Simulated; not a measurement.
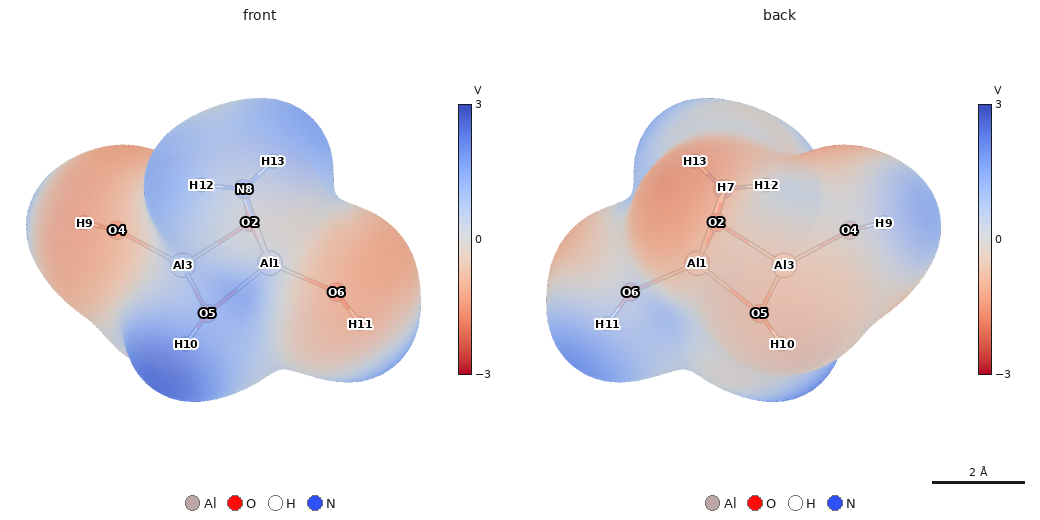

The picture shows: Al₂H₆NO₄ (doublet). The molecular electrostatic potential painted on the density surface at 0.001 e/bohr³, seen from the front and from behind; the colour scale runs from red (negative) to blue (positive).

A transition-state structure; geometry: PBE0-D4/def2-TZVP.

All numbers below come from UKS PBE0-D4/def2-TZVPP.

```xyz
13

Al   -0.3817    0.9462    0.2389
O    -0.3312   -0.5165    1.2819
Al   -0.9768   -1.6871    0.0821
O     0.2809   -2.5379   -0.7386
O    -1.1688   -0.0946   -0.9974
O    -0.9355    2.5213    0.4982
H     0.8485   -0.2028    1.0519
N     1.4904    0.6983    0.3083
H     0.2824   -3.4921   -0.7814
H    -1.3589   -0.0074   -1.9300
H    -1.8374    2.7690    0.6850
H     1.9794    0.2395   -0.4488
H     2.1087    1.3642    0.7499
```

Which sites attract a positive test charge, and which a negative one?

A positive charge is drawn to the negative regions and a negative charge to the positive ones. The most negative region (about −1.4 V) lies over O2, the most positive (about +2.4 V) over H10. O2 is a likely acceptor of a hydrogen bond.

Cost: the PBE0-D4/def2-TZVPP run behind this (13 atoms in its input) took 2.4 s of wall time on one NVIDIA H100 GPU, with 4 threads of AMD EPYC 7R13. The command was `dft run in.yaml --threads 4 --pin off --events-out ev --progress --plain --max-ram 41984MiB --backend cuda --devices 0, --max-vram 37GiB`. The host and GPU were shared with other jobs. The program was a development build.
